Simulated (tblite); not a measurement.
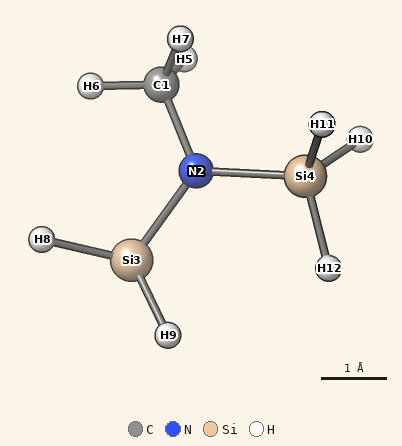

Fig. 1: The structure as given in the input (ball-and-stick view, seen at a tilt; atoms are numbered from 1 in the order of the input). Bond lengths as drawn: C–H 1.09 to 1.10 Å, C–N 1.46 Å, H–Si 1.48 to 1.50 Å and N–Si 1.73 Å.

Geometry relaxation, with input and output: CH8NSi2 (part 1 of 2)

- system: CH8NSi2, multiplicity 2, SMILES CN([SiH2])[SiH3]
- method: IPEA1-xTB, R-SCC, GBSA solvent water (tblite 0.8.0)

The geometry comes from this level: PBE0-D4/def2-TZVP.

## Input file (run.py)
```python
"""IPEA1-xTB geometry optimisation with ASE"""
import json
import numpy as np
from ase import Atoms
from ase.units import Bohr
from tblite.ase import TBLite
from ase.units import Hartree
from ase.units import Debye
from ase.optimize import FIRE2

system = Atoms(["C", "N", "Si", "Si", "H", "H", "H", "H", "H", "H", "H", "H"], positions=Bohr * np.array([
    [-0.989272, 2.531288, -0.422543],
    [-0.210138, -0.019086, 0.285160],
    [-1.343973, -1.282557, 3.077419],
    [1.434302, -1.720029, -1.978921],
    [-2.529587, 2.522973, -1.806389],
    [-1.630456, 3.584244, 1.234558],
    [0.597342, 3.578007, -1.241361],
    [-1.254400, 0.747198, 5.043490],
    [0.315584, -3.444971, 3.790980],
    [-0.067463, -1.990260, -4.345047],
    [3.806475, -0.358670, -2.640703],
    [2.016905, -4.252451, -0.932391],
]))
start = system.get_positions()

system.calc = TBLite(
    method="IPEA1-xTB",
    multiplicity=2,
    solvation=("gbsa", "water"),
    verbosity=0,
)
opt = FIRE2(system, trajectory="opt.traj", logfile="-")
done = opt.run(fmax=0.02, steps=300)
print("converged:", done, "after", opt.nsteps, "steps")
print(f"Energy: {system.get_potential_energy() / Hartree:.6f} Eh")
print(f"Dipole: {np.linalg.norm(system.get_dipole_moment()) / Debye:.4f} D")
for a, q in zip(system, system.get_charges()):
    print(f"{a.symbol}{a.index + 1} {q:+.4f}")
print("Final positions (angstrom):")
for a in system:
    print(f"{a.symbol:<2} {a.x:12.6f} {a.y:12.6f} {a.z:12.6f}")
print(f"largest displacement {np.linalg.norm(system.positions - start, axis=1).max():.4f} angstrom")
json.dump(dict(energy=system.get_potential_energy(), forces=system.get_forces().tolist(), dipole=system.get_dipole_moment().tolist(), charges=system.get_charges().tolist(),
               symbols=system.get_chemical_symbols(), start=start.tolist(), final=system.positions.tolist(), success=bool(done)), open("results.json", "w"))
```

Run as:
```bash
python run.py
```

## Log
```
Step     Time          Energy          fmax
FIRE2:    0 19:06:12     -395.463953        1.931767
FIRE2:    1 19:06:12     -395.607069        1.113565
FIRE2:    2 19:06:12     -395.695676        0.703036
FIRE2:    3 19:06:12     -395.693097        0.413500
FIRE2:    4 19:06:12     -395.698040        0.371974
FIRE2:    5 19:06:12     -395.703424        0.314095
FIRE2:    6 19:06:12     -395.708026        0.246687
FIRE2:    7 19:06:12     -395.711474        0.207371
FIRE2:    8 19:06:12     -395.714071        0.228679
FIRE2:    9 19:06:12     -395.716216        0.212944
FIRE2:   10 19:06:12     -395.718170        0.167692
FIRE2:   11 19:06:12     -395.719949        0.112810
FIRE2:   12 19:06:12     -395.721307        0.074716
FIRE2:   13 19:06:12     -395.722147        0.071805
FIRE2:   14 19:06:13     -395.722723        0.064203
FIRE2:   15 19:06:13     -395.723081        0.041296
FIRE2:   16 19:06:13     -395.723284        0.068623
FIRE2:   17 19:06:13     -395.723502        0.045307
FIRE2:   18 19:06:13     -395.723745        0.037457
FIRE2:   19 19:06:13     -395.723983        0.039975
FIRE2:   20 19:06:13     -395.724201        0.046422
FIRE2:   21 19:06:13     -395.724415        0.043853
FIRE2:   22 19:06:13     -395.724640        0.032366
FIRE2:   23 19:06:13     -395.724853        0.029499
FIRE2:   24 19:06:13     -395.725063        0.028407
FIRE2:   25 19:06:13     -395.725281        0.022828
FIRE2:   26 19:06:13     -395.725517        0.024210
FIRE2:   27 19:06:13     -395.725779        0.024049
FIRE2:   28 19:06:13     -395.726073        0.025194
FIRE2:   29 19:06:13     -395.726403        0.026674
FIRE2:   30 19:06:13     -395.726773        0.021817
FIRE2:   31 19:06:13     -395.727169        0.024708
FIRE2:   32 19:06:13     -395.727585        0.031590
FIRE2:   33 19:06:13     -395.727957        0.093251
FIRE2:   34 19:06:13     -395.728302        0.135019
FIRE2:   35 19:06:13     -395.728343        0.040175
FIRE2:   36 19:06:13     -395.728369        0.021021
FIRE2:   37 19:06:13     -395.728370        0.021023
FIRE2:   38 19:06:13     -395.728374        0.020992
FIRE2:   39 19:06:13     -395.728380        0.020944
FIRE2:   40 19:06:13     -395.728387        0.020882
FIRE2:   41 19:06:13     -395.728397        0.020804
FIRE2:   42 19:06:13     -395.728408        0.020712
FIRE2:   43 19:06:13     -395.728421        0.020607
FIRE2:   44 19:06:13     -395.728436        0.020495
FIRE2:   45 19:06:13     -395.728453        0.020376
FIRE2:   46 19:06:13     -395.728472        0.020254
FIRE2:   47 19:06:13     -395.728492        0.020133
FIRE2:   48 19:06:13     -395.728514        0.020016
FIRE2:   49 19:06:13     -395.728537        0.019900
converged: True after 49 steps
Energy: -14.542756 Eh
Dipole: 1.8676 D
C1 +0.0164
N2 -0.2543
Si3 +0.1642
Si4 +0.2049
H5 +0.0503
H6 +0.0491
H7 +0.0571
H8 -0.0632
H9 -0.0642
H10 -0.0556
H11 -0.0526
H12 -0.0522
Final positions (angstrom):
C     -0.524814     1.334748    -0.229882
N     -0.126690    -0.055402     0.159271
Si    -0.753042    -0.667045     1.686805
Si     0.780367    -0.912863    -1.084877
H     -1.330496     1.308539    -0.960356
H     -0.862006     1.887759     0.645139
H      0.326926     1.856300    -0.662561
H     -0.589640     0.363179     2.661640
H      0.104410    -1.757774     2.032270
H     -0.010962    -1.025136    -2.271928
H      1.972220    -0.182069    -1.384036
H      1.090627    -2.205437    -0.557486
largest displacement 0.0941 angstrom
```

## Trajectory as extended XYZ (Å, eV, eV/Å), 18 of the 50 frames kept, from step=0 to step=49
```
12
Properties=species:S:1:pos:R:3:forces:R:3 step=0 energy=-395.46395
C    -0.5235    1.3395   -0.2236   -0.2947   1.4195  -0.3708
N    -0.1112   -0.0101    0.1509    0.2110  -0.4798   0.0336
Si   -0.7112   -0.6787    1.6285    0.1766  -0.3129   1.8644
Si    0.7590   -0.9102   -1.0472    1.0062  -0.8610  -1.4065
H    -1.3386    1.3351   -0.9559    0.2142  -0.1288   0.1816
H    -0.8628    1.8967    0.6533    0.0024  -0.0814  -0.0823
H     0.3161    1.8934   -0.6569   -0.1538  -0.1684   0.0523
H    -0.6638    0.3954    2.6689    0.1049  -1.0329  -0.9042
H     0.1670   -1.8230    2.0061   -0.6470   1.0879  -0.2728
H    -0.0357   -1.0532   -2.2993    0.6326   0.1237   1.0418
H     2.0143   -0.1898   -1.3974   -1.0310  -0.6085   0.2944
H     1.0673   -2.2503   -0.4934   -0.2214   1.0426  -0.4317
12
Properties=species:S:1:pos:R:3:forces:R:3 step=3 energy=-395.69310
C    -0.5287    1.3652   -0.2298    0.0989  -0.3236   0.1320
N    -0.1067   -0.0210    0.1510    0.0136  -0.1663  -0.0358
Si   -0.7076   -0.6852    1.6696   -0.0830  -0.0129   0.1240
Si    0.7810   -0.9287   -1.0779    0.0698  -0.0295  -0.0899
H    -1.3355    1.3323   -0.9534   -0.1035  -0.0217  -0.1006
H    -0.8637    1.8966    0.6532   -0.0897   0.1490   0.1380
H     0.3149    1.8916   -0.6572    0.1638   0.1514  -0.1234
H    -0.6605    0.3706    2.6479    0.1483  -0.2945  -0.1702
H     0.1520   -1.7965    2.0001   -0.1255   0.3939  -0.0084
H    -0.0204   -1.0504   -2.2746    0.2047   0.0185   0.2852
H     1.9899   -0.2046   -1.3907   -0.2630  -0.2065   0.0485
H     1.0623   -2.2251   -0.5043   -0.0344   0.3424  -0.1995
12
Properties=species:S:1:pos:R:3:forces:R:3 step=6 energy=-395.70803
C    -0.5266    1.3592   -0.2273    0.0312   0.0296  -0.0040
N    -0.1065   -0.0251    0.1504   -0.0021  -0.1494   0.0228
Si   -0.7099   -0.6855    1.6717   -0.1539  -0.0109  -0.0509
Si    0.7823   -0.9291   -1.0796   -0.0122   0.0393   0.0137
H    -1.3371    1.3317   -0.9550    0.0637  -0.0376   0.0522
H    -0.8655    1.8995    0.6557   -0.0001  -0.0063  -0.0324
H     0.3177    1.8944   -0.6595   -0.0403  -0.0221   0.0059
H    -0.6569    0.3642    2.6444    0.1421  -0.1485  -0.0466
H     0.1493   -1.7876    2.0001   -0.0319   0.2428   0.0295
H    -0.0159   -1.0500   -2.2684    0.0940   0.0048   0.1200
H     1.9843   -0.2092   -1.3897   -0.0960  -0.0996   0.0073
H     1.0616   -2.2177   -0.5088    0.0053   0.1578  -0.1175
12
Properties=species:S:1:pos:R:3:forces:R:3 step=9 energy=-395.71622
C    -0.5245    1.3574   -0.2261   -0.0003  -0.0294   0.0156
N    -0.1069   -0.0321    0.1512   -0.0609   0.0743   0.0165
Si   -0.7186   -0.6862    1.6696   -0.1848  -0.0089  -0.1055
Si    0.7819   -0.9270   -1.0792   -0.0502   0.0703   0.0604
H    -1.3349    1.3296   -0.9534    0.0447  -0.0414   0.0331
H    -0.8659    1.9001    0.6551    0.0270  -0.0432  -0.0342
H     0.3174    1.8944   -0.6602   -0.0091  -0.0474   0.0190
H    -0.6489    0.3554    2.6414    0.1100  -0.0254   0.0449
H     0.1473   -1.7735    2.0017    0.0343   0.0846   0.0560
H    -0.0105   -1.0497   -2.2615   -0.0307  -0.0040  -0.0563
H     1.9787   -0.2149   -1.3892    0.0726   0.0208  -0.0287
H     1.0619   -2.2087   -0.5155    0.0474  -0.0501  -0.0209
12
Properties=species:S:1:pos:R:3:forces:R:3 step=12 energy=-395.72131
C    -0.5234    1.3551   -0.2250   -0.0089   0.0151  -0.0121
N    -0.1106   -0.0314    0.1526   -0.0248  -0.0005   0.0207
Si   -0.7330   -0.6869    1.6636   -0.0637  -0.0018   0.0296
Si    0.7793   -0.9224   -1.0761    0.0137  -0.0017  -0.0194
H    -1.3319    1.3262   -0.9513   -0.0295  -0.0224  -0.0336
H    -0.8648    1.8982    0.6536   -0.0001   0.0072   0.0369
H     0.3171    1.8917   -0.6595    0.0396  -0.0274   0.0007
H    -0.6388    0.3494    2.6424    0.0516  -0.0409   0.0067
H     0.1479   -1.7618    2.0057   -0.0200   0.0676   0.0248
H    -0.0099   -1.0497   -2.2615   -0.0247   0.0091  -0.0330
H     1.9802   -0.2162   -1.3906    0.0344   0.0237  -0.0085
H     1.0649   -2.2073   -0.5199    0.0326  -0.0280  -0.0127
12
Properties=species:S:1:pos:R:3:forces:R:3 step=14 energy=-395.72272
C    -0.5237    1.3548   -0.2251   -0.0266   0.0308  -0.0094
N    -0.1133   -0.0309    0.1541    0.0022  -0.0640  -0.0041
Si   -0.7415   -0.6873    1.6627   -0.0008   0.0107   0.0334
Si    0.7789   -0.9208   -1.0759    0.0244  -0.0219  -0.0351
H    -1.3323    1.3239   -0.9522   -0.0049   0.0038  -0.0103
H    -0.8644    1.8978    0.6548    0.0018   0.0069  -0.0024
H     0.3191    1.8892   -0.6592    0.0125  -0.0270   0.0043
H    -0.6325    0.3454    2.6433    0.0204  -0.0182   0.0137
H     0.1472   -1.7543    2.0084   -0.0324   0.0345   0.0140
H    -0.0110   -1.0492   -2.2634    0.0061   0.0179   0.0150
H     1.9827   -0.2153   -1.3916   -0.0187   0.0040   0.0085
H     1.0677   -2.2085   -0.5220    0.0159   0.0224  -0.0275
12
Properties=species:S:1:pos:R:3:forces:R:3 step=17 energy=-395.72350
C    -0.5250    1.3544   -0.2255    0.0096  -0.0420   0.0010
N    -0.1158   -0.0349    0.1539   -0.0193  -0.0072  -0.0184
Si   -0.7478   -0.6860    1.6642    0.0173   0.0299  -0.0125
Si    0.7804   -0.9211   -1.0784   -0.0125   0.0151   0.0106
H    -1.3330    1.3229   -0.9538    0.0129   0.0168   0.0102
H    -0.8640    1.8983    0.6551    0.0045  -0.0127  -0.0295
H     0.3213    1.8848   -0.6585   -0.0150  -0.0236   0.0062
H    -0.6261    0.3417    2.6461    0.0024   0.0288   0.0349
H     0.1439   -1.7468    2.0122   -0.0116  -0.0320   0.0182
H    -0.0114   -1.0470   -2.2636   -0.0020   0.0138  -0.0081
H     1.9829   -0.2140   -1.3915   -0.0042   0.0179   0.0037
H     1.0715   -2.2076   -0.5263    0.0181  -0.0049  -0.0163
12
Properties=species:S:1:pos:R:3:forces:R:3 step=20 energy=-395.72420
C    -0.5251    1.3511   -0.2257    0.0001   0.0004  -0.0118
N    -0.1186   -0.0379    0.1524   -0.0117  -0.0098   0.0088
Si   -0.7487   -0.6829    1.6647    0.0236   0.0091   0.0389
Si    0.7803   -0.9202   -1.0791    0.0021  -0.0023  -0.0093
H    -1.3325    1.3239   -0.9539   -0.0099  -0.0001  -0.0140
H    -0.8635    1.8974    0.6530   -0.0010  -0.0139   0.0053
H     0.3214    1.8807   -0.6578    0.0157  -0.0111  -0.0097
H    -0.6230    0.3425    2.6503    0.0017   0.0167   0.0076
H     0.1409   -1.7461    2.0154   -0.0273  -0.0175   0.0068
H    -0.0116   -1.0447   -2.2643   -0.0009   0.0113  -0.0117
H     1.9823   -0.2118   -1.3910   -0.0052   0.0202   0.0041
H     1.0748   -2.2074   -0.5298    0.0128  -0.0030  -0.0150
12
Properties=species:S:1:pos:R:3:forces:R:3 step=23 energy=-395.72485
C    -0.5252    1.3496   -0.2268   -0.0042   0.0011  -0.0050
N    -0.1207   -0.0401    0.1524   -0.0001  -0.0109   0.0035
Si   -0.7471   -0.6806    1.6682   -0.0054   0.0048   0.0174
Si    0.7803   -0.9199   -1.0801   -0.0011   0.0029  -0.0052
H    -1.3329    1.3244   -0.9552    0.0027  -0.0072  -0.0075
H    -0.8632    1.8956    0.6523    0.0026  -0.0091  -0.0017
H     0.3227    1.8778   -0.6584    0.0045  -0.0139  -0.0056
H    -0.6214    0.3448    2.6531    0.0132   0.0236   0.0117
H     0.1373   -1.7477    2.0175   -0.0140  -0.0203   0.0105
H    -0.0117   -1.0426   -2.2657    0.0031   0.0098  -0.0063
H     1.9815   -0.2089   -1.3904   -0.0099   0.0169   0.0049
H     1.0775   -2.2075   -0.5329    0.0086   0.0021  -0.0167
```

The tblite run behind this (12 atoms in its input) took 2.7 s of wall time on one thread of Intel Xeon at 2.5 GHz (Skylake/Cascade Lake). The host was shared with other jobs.
